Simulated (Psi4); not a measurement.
# One shape, several levels: [CHO2]− (formate(1-))

Wanted: a comparison of 6 runs (HF/STO-3G, HF/def2-SVP, BP86/6-31G, PBE0/def2-SVP, MP2/3-21G) of [CHO2]− (formate(1-)). 

The results are computed with Psi4 1.11.

1 further run of the same task is left out (set aside as unsound or not needed).

## (1) Starting point

[CHO2]−: 4 atoms, total charge -1, spin state singlet. As SMILES, `O=C[O-]`. Geometry: relaxed at GFN2-xTB.

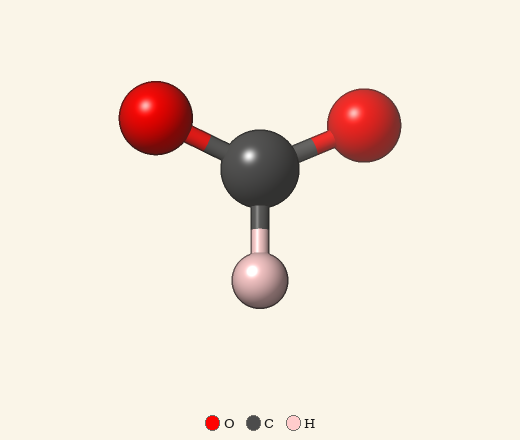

Viewed from a chosen angle; oxygen red, carbon dark grey, hydrogen pink.

## (2) Energy and forces at HF/STO-3G (run 1)

The input, run.py:

```python
import psi4

psi4.set_memory(1600000000)
psi4.set_num_threads(1)
psi4.set_output_file('run.log', False)

geom = psi4.geometry("""
-1 1
O     -1.175990     0.014290     0.420220
C     -0.016140    -0.039450     0.015480
O      0.782030    -0.972240    -0.052910
H      0.410090     0.997400    -0.382790
symmetry c1
no_reorient
no_com
""")

psi4.set_options({
    'reference': 'rhf',
    'puream': True,
    'e_convergence': 1e-09,
    'd_convergence': 1e-08,
    'scf_type': 'pk',
})

e = psi4.gradient('scf/STO-3G', molecule=geom)
print('gradient / Eh bohr^-1')
print(e.np.round(6))
for k, v in sorted(psi4.core.scalar_variables().items()):
    print(f'{k:45s} {v:18.10f}')
```

Command:

```
python run.py
```

run.log:

```text
[...]
  Running in c1 symmetry.
[...]
  Nuclear repulsion =   63.251255600489685
[...]
  Multiplicity = 1
[...]
  Nalpha       = 12
  Nbeta        = 12
[...]
    Number of basis functions: 16
[...]
   @RHF iter   1:  -185.29041717356668   -1.35999e+00   3.13780e-02 DIIS/ADIIS
[...]
   @RHF iter  10:  -185.45146285761459   -8.81073e-13   8.49765e-09 DIIS
[...]
    Orbital Energies [Eh]
    ---------------------
    Doubly Occupied:
       1A    -19.772347     2A    -19.772308     3A    -10.795959
       4A     -0.988334     5A     -0.877099     6A     -0.381178
       7A     -0.233042     8A     -0.179309     9A     -0.159535
      10A      0.026994    11A      0.045699    12A      0.078431
[...]
  @RHF Final Energy:  -185.45146285761459
   => Energetics <=
    Nuclear Repulsion Energy =             63.2512556004896851
    One-Electron Energy =                -391.3894635042596519
    Two-Electron Energy =                 142.6867450461553801
    Total Energy =                       -185.4514628576145867
[...]
 Multipole Moments:
 ------------------------------------------------------------------------------------
     Multipole            Electronic (a.u.)      Nuclear  (a.u.)        Total (a.u.)
 ------------------------------------------------------------------------------------
 L = 1.  Multiply by 2.5417464519 to convert [e a0] to [Debye]
 Dipole X            :          5.6677999           -5.3638553            0.3039445
 Dipole Y            :         13.7833629          -13.0445905            0.7387725
 Dipole Z            :         -5.2881392            5.0050719           -0.2830672
 Magnitude           :                                                    0.8475223
[...]
  -Total Gradient:
     Atom            X                  Y                   Z
    ------   -----------------  -----------------  -----------------
       1        0.060301623898    -0.002690670797    -0.021150973826
       2       -0.023755264037    -0.058027180767     0.022418451990
       3       -0.041503410830     0.048646972067     0.003438517399
       4        0.004957050969     0.012070879497    -0.004705995562
[...]
```

On the terminal:

```text
gradient / Eh bohr^-1
[[ 0.060302 -0.002691 -0.021151]
 [-0.023755 -0.058027  0.022418]
 [-0.041503  0.048647  0.003439]
 [ 0.004957  0.012071 -0.004706]]
CURRENT ENERGY                                   -185.4514628576
CURRENT REFERENCE ENERGY                         -185.4514628576
DD SOLVATION ENERGY                                 0.0000000000
HF KINETIC ENERGY                                 186.0902339173
HF POTENTIAL ENERGY                              -371.5416967749
HF TOTAL ENERGY                                  -185.4514628576
HF VIRIAL RATIO                                     1.9965674122
NUCLEAR REPULSION ENERGY                           63.2512556005
ONE-ELECTRON ENERGY                              -391.3894635043
PCM POLARIZATION ENERGY                             0.0000000000
PE ENERGY                                           0.0000000000
SCF ITERATION ENERGY                             -185.4514628576
SCF ITERATIONS                                     10.0000000000
SCF TOTAL ENERGY                                 -185.4514628576
TWO-ELECTRON ENERGY                               142.6867450462
```

It took 1.5 s on 1 thread of Intel Xeon Platinum 8488C (Sapphire Rapids), shared host; peak memory 0.18 GiB.

## (3) A single-point energy at HF/def2-SVP (run 2)

The input, calc.inp:

```
memory 1600 MB

molecule molecule1 {
  -1 1
  O     -1.175990     0.014290     0.420220
  C     -0.016140    -0.039450     0.015480
  O      0.782030    -0.972240    -0.052910
  H      0.410090     0.997400    -0.382790
  units angstrom
  symmetry c1
  no_reorient
  no_com
}

set reference rhf
set puream true
set e_convergence 1e-09
set d_convergence 1e-08
set scf_type pk

energy('scf/def2-SVP')
```

Command:

```
psi4 -n 1 calc.inp calc.out
```

calc.out:

```text
[...]
  Running in c1 symmetry.
[...]
  Nuclear repulsion =   63.251255600489685
[...]
  Multiplicity = 1
[...]
  Nalpha       = 12
  Nbeta        = 12
[...]
    Number of basis functions: 47
[...]
   @RHF iter   1:  -187.90847484441630   -7.84024e-01   1.22975e-02 DIIS/ADIIS
[...]
   @RHF iter  11:  -188.03623681226833   -4.46221e-12   9.86491e-09 DIIS
[...]
    Orbital Energies [Eh]
    ---------------------
    Doubly Occupied:
       1A    -20.252372     2A    -20.252299     3A    -11.110315
       4A     -1.130700     5A     -1.032747     6A     -0.508728
       7A     -0.410414     8A     -0.372115     9A     -0.334141
      10A     -0.188496    11A     -0.166486    12A     -0.159916
[...]
  @RHF Final Energy:  -188.03623681226833
   => Energetics <=
    Nuclear Repulsion Energy =             63.2512556004896851
    One-Electron Energy =                -390.7375287441093974
    Two-Electron Energy =                 139.4500363313513844
    Total Energy =                       -188.0362368122683279
[...]
 Multipole Moments:
 ------------------------------------------------------------------------------------
     Multipole            Electronic (a.u.)      Nuclear  (a.u.)        Total (a.u.)
 ------------------------------------------------------------------------------------
 L = 1.  Multiply by 2.5417464519 to convert [e a0] to [Debye]
 Dipole X            :          5.7706635           -5.3638553            0.4068082
 Dipole Y            :         14.0333523          -13.0445905            0.9887618
 Dipole Z            :         -5.3839203            5.0050719           -0.3788484
 Magnitude           :                                                    1.1343143
[...]
```

Run time: 1.6 s. Hardware: 1 thread of Intel Xeon Platinum 8488C (Sapphire Rapids), shared host; peak memory 0.19 GiB.

Runs 3 to 5 aren't shown in full; the table further down has their settings and results.

## (4) A single-point energy at MP2/3-21G (density fitting, density fitting for correlation) (run 6)

The input, cho2.xyz:

```xyz
4
CHO2
O     -1.175990     0.014290     0.420220
C     -0.016140    -0.039450     0.015480
O      0.782030    -0.972240    -0.052910
H      0.410090     0.997400    -0.382790
```

The input, calc.py:

```python
import psi4

psi4.set_memory(1600000000)
psi4.set_num_threads(1)
psi4.set_output_file('output.dat', False)

with open('cho2.xyz') as f:
    atoms = ''.join(f.readlines()[2:])
molecule = psi4.geometry('-1 1\n' + atoms + 'symmetry c1')

psi4.set_options({
    'basis': '3-21G',
    'reference': 'rhf',
    'freeze_core': True,
    'mp2_type': 'df',
})

E = psi4.energy('mp2', molecule=molecule)
print(f'total energy {E:.8f} hartree = {E * 27.211386:.5f} eV')
```

Command:

```
python calc.py
```

output.dat:

```text
[...]
  Running in c1 symmetry.
[...]
  Nuclear repulsion =   63.251255600489685
[...]
  Multiplicity = 1
[...]
  Nalpha       = 12
  Nbeta        = 12
[...]
    Number of basis functions: 29
[...]
   @DF-RHF iter   1:  -186.98345203913081   -7.33336e-01   1.96775e-02 ADIIS/DIIS
[...]
   @DF-RHF iter  11:  -187.10213314777991   -5.11591e-13   4.34208e-09 DIIS
[...]
    Orbital Energies [Eh]
    ---------------------
    Doubly Occupied:
       1A    -20.131119     2A    -20.131086     3A    -11.041219
       4A     -1.141526     5A     -1.040646     6A     -0.499143
       7A     -0.387961     8A     -0.339228     9A     -0.320841
      10A     -0.160266    11A     -0.129815    12A     -0.129584
[...]
  @DF-RHF Final Energy:  -187.10213314777991
   => Energetics <=
    Nuclear Repulsion Energy =             63.2512556004896851
    One-Electron Energy =                -389.8019105535128119
    Two-Electron Energy =                 139.4485218052432174
    Total Energy =                       -187.1021331477799095
[...]
 Multipole Moments:
 ------------------------------------------------------------------------------------
     Multipole            Electronic (a.u.)      Nuclear  (a.u.)        Total (a.u.)
 ------------------------------------------------------------------------------------
 L = 1.  Multiply by 2.5417464519 to convert [e a0] to [Debye]
 Dipole X            :         -0.3777525            0.5105581            0.1328055
 Dipole Y            :         -0.9192905            1.2417298            0.3224394
 Dipole Z            :          0.3533926           -0.4765339           -0.1231413
 Magnitude           :                                                    0.3698219
[...]
```

The script printed:

```text
total energy -187.42999202 hartree = -5100.22986 eV
```

It took 1.6 s on 1 thread of Intel Xeon Platinum 8488C (Sapphire Rapids), shared host; peak memory 0.19 GiB.

## (5) Overview of the runs

| run | level | task | integration grid | energy (Eh) | HOMO energy (eV) | LUMO energy (eV) | HOMO–LUMO gap (eV) | wall time |
| --- | --- | --- | --- | --- | --- | --- | --- | --- |
| 1 | HF/STO-3G | gradient | – | -185.451463 | 2.13 | 18.99 | 16.85 | 1.5 s |
| 2 | HF/def2-SVP | energy | – | -188.036237 | -4.35 | 11.71 | 16.06 | 1.6 s |
| 3 | BP86/6-31G | gradient | 99 radial × 590 angular | -189.122732 | 1.41 | 7.23 | 5.82 | 4.2 s |
| 4 | PBE0/def2-SVP | gradient | 99 radial × 590 angular | -188.836366 | -0.14 | 8.58 | 8.72 | 6.6 s |
| 5 | MP2/3-21G (DKH2, density fitting, density fitting for correlation) | energy | – | -187.533450 | -3.52 | 13.58 | 17.10 | 1.7 s |
| 6 | MP2/3-21G (density fitting, density fitting for correlation) | energy | – | -187.429992 | -3.53 | 13.58 | 17.11 | 1.6 s |

## (6) Results

| quantity | value |
| --- | --- |
| run 6: total energy | -187.42999 Eh |
| run 6: HOMO energy (Hartree–Fock orbitals) | -3.53 eV |
| run 6: LUMO energy (Hartree–Fock orbitals) | 13.58 eV |
| run 6: HOMO–LUMO gap (to an unbound level, set by the basis) | 17.11 eV |
| run 6: correlation energy (3 core orbitals frozen) | -327.9 mEh |

**Reading.** Over runs 1, 2, 3, 4 the HOMO–LUMO gap runs from 5.82 eV (BP86/6-31G) to 16.85 eV (HF/STO-3G). The two ends differ in method and basis. The empty levels of an anion lie above zero and hang on the basis. Totals of different functionals can't be ranked against each other. In runs 1, 3 the HOMO lies above zero, so the outermost electron may be held by the basis alone. In run 1 the basis is minimal, so the values are rough. All runs together took 17 s, the longest 6.6 s.
